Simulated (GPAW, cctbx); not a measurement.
# How the cutoff changes the density of HgSe

HgSe, cubic, space group F4̄3m (No. 216), a = 6.284 Å. Three structure factors of the conventional cell, by PBE in GPAW, with cutoffs from 300 eV to 650 eV on a 5 × 5 × 5 mesh. The cell and the atoms were relaxed with PBE first.

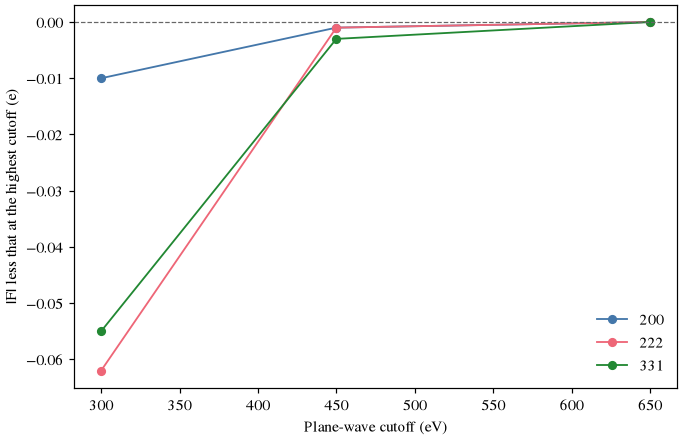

At 300 eV the worst of the three is off by 0.062 e from the last run. From 450 eV on, all three stay within 0.005 e of it. Bonding changes these structure factors by 0.67, 0.39 and 0.34 e.

Unless a measurement is named, the values are calculated.

Measured cost of the runs behind these results (HgSe), on shared hosts:

| program | run | level | atoms | k-mesh | cutoff | hardware | runs | wall time |
| --- | --- | --- | --- | --- | --- | --- | --- | --- |
| GPAW | SCF and density | PBE | 2 | 5×5×5 | 450 eV | 4 MPI ranks of Intel Xeon 6975P-C (Granite Rapids) | 1 | 4.6 s |
| cctbx | structure factors | – | – | – | – | 1 thread of Intel Xeon 6975P-C (Granite Rapids) | 3 | 0.18 to 0.24 s each |
| GPAW | SCF and density | PBE | 2 | 5×5×5 | 300 eV | 4 MPI ranks of Intel Xeon 6975P-C (Granite Rapids) | 1 | 4.6 s |
| GPAW | SCF and density | PBE | 2 | 5×5×5 | 650 eV | 4 MPI ranks of Intel Xeon 6975P-C (Granite Rapids) | 1 | 6.2 s |

Each time is that of one step. Some steps read the files of earlier runs, which need not all be listed here.
